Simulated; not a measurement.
```sh
dft run in.yaml --threads 2 --pin off --events-out ev --progress --plain --max-ram 4352MiB
```

```yaml
crystal:
  periodic: [false, false, false]
  atoms:
    - {symbol: C, position_ang: [0.219541, 0.632039, -0.743813]}
    - {symbol: C, position_ang: [-1.094036, -0.261796, 1.569421]}
    - {symbol: C, position_ang: [0.677866, -0.720351, -0.318994]}
    - {symbol: O, position_ang: [-0.342457, -0.075759, 0.485150]}
    - {symbol: H, position_ang: [0.794524, 1.506919, -0.462327]}
    - {symbol: H, position_ang: [-0.532312, 0.725380, -1.519214]}
    - {symbol: H, position_ang: [0.299776, -1.596582, -0.835037]}
    - {symbol: H, position_ang: [1.617334, -0.820230, 0.214383]}
    - {symbol: H, position_ang: [-1.687320, 0.674965, 1.621899]}
basis:
  gaussian: {orbitals: def2-TZVPP}
total_charge: 1
hamiltonian: {xc: {name: wB97M-V}}
```

What structure does this define?

It has 9 atoms: 3 carbon, 5 hydrogen and 1 oxygen (C3H5O(+)). This geometry has Cs symmetry. Coordination, clear cases only: 1 C bent.

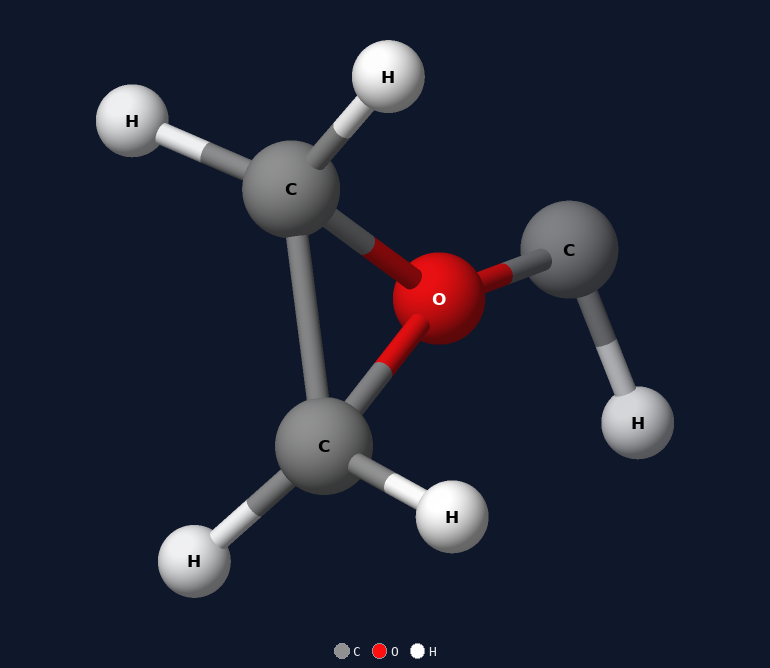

The wB97M-V/def2-TZVPP run behind this (9 atoms in its input) took 8.5 s on 2 threads of Arm Neoverse V1. The host was shared with other jobs. The program was a development build.
